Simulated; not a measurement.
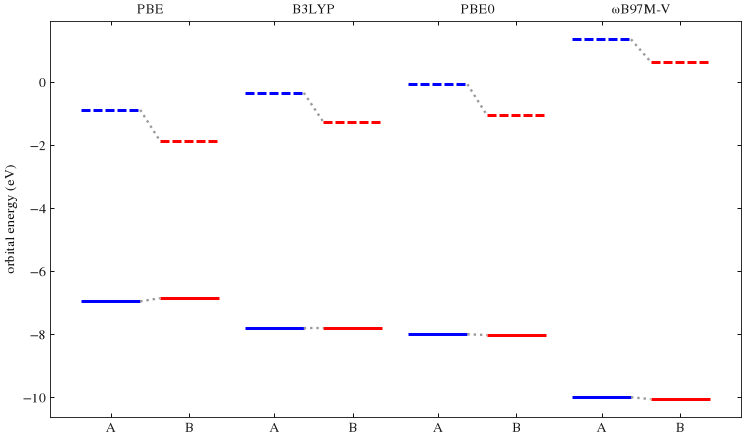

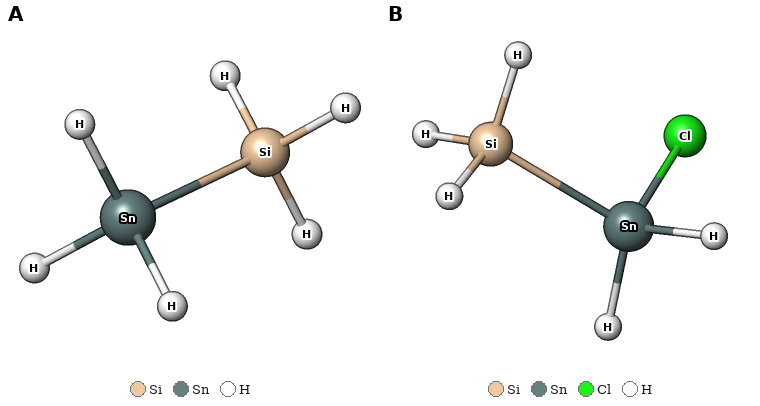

One change: A, SnSiH₆ (SMILES [SiH3][SnH3]), becomes B, SnSiH₅Cl (SMILES [SiH3][SnH2][Cl]). H on Sn is replaced by Cl. HOMO (solid) and LUMO (dashed) computed in def2-TZVPP at PBE0-D4/def2-TZVP geometries, both minima by their frequencies, gas phase. Empty levels above zero depend strongly on the basis.

> What does the change do to HOMO and LUMO?

PBE: the HOMO rises by 0.10 eV, the LUMO falls by 0.97 eV, and the separation goes from 6.07 to 5.00 eV. B3LYP: the HOMO hardly moves, the LUMO falls by 0.93 eV, and the separation goes from 7.46 to 6.53 eV. PBE0: the HOMO falls by 0.03 eV, the LUMO falls by 0.99 eV, and the separation goes from 7.93 to 6.97 eV. ωB97M-V: the HOMO falls by 0.06 eV, the LUMO falls by 0.71 eV, and the separation goes from 11.35 to 10.70 eV.

> Do the functionals agree on the effect?

Not on every direction; the HOMO shift lies between −0.06 and 0.10 eV and the LUMO shift between −0.99 and −0.71 eV, while the separations themselves differ by up to 5.7 eV between functionals.

Note: core potentials past krypton; spin-orbit coupling is left out, and with Sn it can shift these values.
